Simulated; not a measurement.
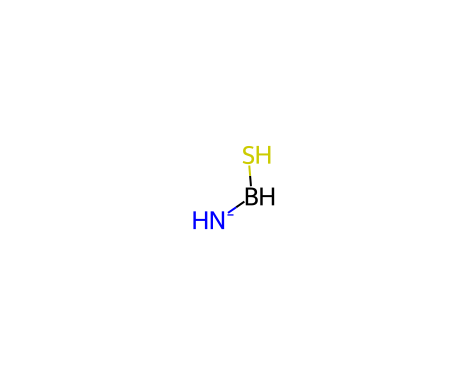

Simulated data, not a measurement (program: the program).

State: charge −1, singlet.

Question: Give its SMILES.

Answer: [NH-]BS

Question: Give the formula, hydrogens included.

Answer: BH3NS, charge -1.

Question: An optimisation with PBE0-D4/def2-TZVPD gave a structure of which point group?

Answer: Cs.

Run time: the PBE0-D4/def2-TZVPD relaxation behind this (6 atoms in its input) took 28 s of wall time on 2 threads of Arm Neoverse N1. The host was shared with other jobs. The program was a development build.
